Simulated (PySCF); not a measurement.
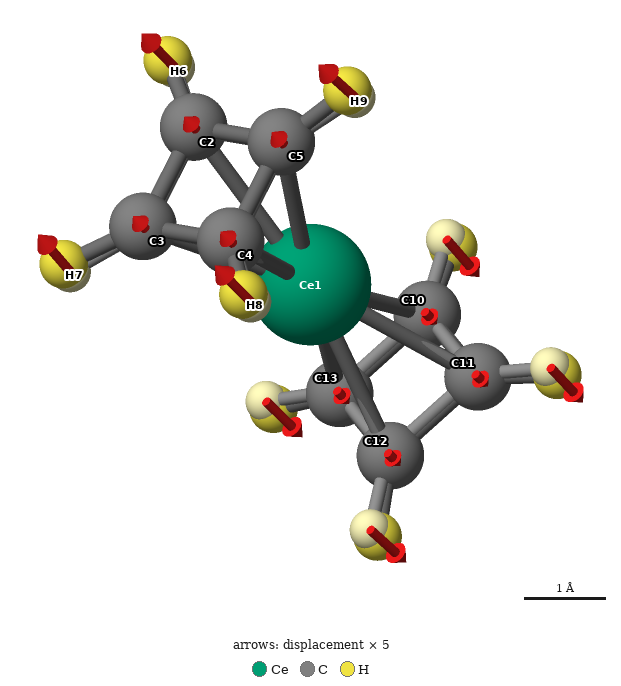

A relaxation of C8H8Ce. The starting structure is drawn faded, the final one solid; red arrows show the displacements, 5 times their true length. The two geometries are superimposed by the best rigid fit.

Style: ball-and-stick. Shown from a free direction.

Level of theory: PySCF 2.14.0, RKS r2SCAN, Ce lcecp-2-SVP with ECP46, C def2-SVP, H def2-SVP; non-relativistic Hamiltonian with scalar-relativistic core potentials; density fitting. (symmetry kept (D4))

### Describe the change and its energy.

The largest moves after the best rigid fit, 0.17 Å, are those of H atoms. Largest moves by element: H 0.17 Å, C 0.06 Å. Ce stays in place. Some distances before and after: C–Ce 2.527 → 2.582 Å. Bond angles that change, for instance: Ce–C–H 116.7° → 121.8°. The energy falls by 0.141 eV in 6 geometry steps. The largest force component goes from 0.18 to 0.0036 eV/Å. Cost: 92 s on 4 threads of Arm Neoverse V1, with other jobs on the host, peak memory 2.4 GiB.
